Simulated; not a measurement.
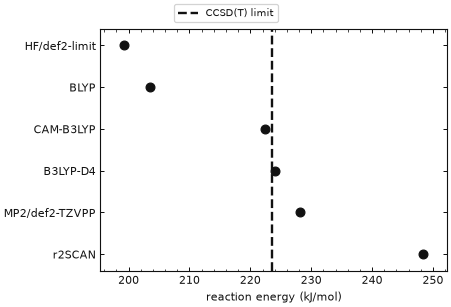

Electronic reaction energy of Si₂H₄F₂ (F[SiH](F)[SiH3]) → SiH₂F₂ (F[SiH2]F) + SiH₂ ([SiH2]) [singlet] (SMILES in brackets) at several levels (functionals in def2-TZVPP unless a basis is named), isolated molecules at PBE0-D4 triple-zeta geometries, minima by their frequencies, no zero-point or thermal terms. The line is frozen-core CCSD(T) at the basis limit (MP2 extrapolated from triple and quadruple zeta, plus CCSD(T) less MP2 in a smaller set). No dispersion term is added to BLYP, CAM-B3LYP and r2SCAN. The distance of MP2/def2-TZVPP to the limit includes basis error. The limit lies 7.6 kJ/mol from CCSD(T)/def2-TZVPP, so the line itself is uncertain by a part of that.

> Which level comes closest to the line (CCSD(T) limit), and which misses most?

Closest B3LYP-D4 (224.1 kJ/mol), against 223.6 kJ/mol; farthest r2SCAN (248.4 kJ/mol).

> What range do the values span, the line included?

From 199.3 kJ/mol (HF/def2-limit) to 248.4 kJ/mol (r2SCAN).
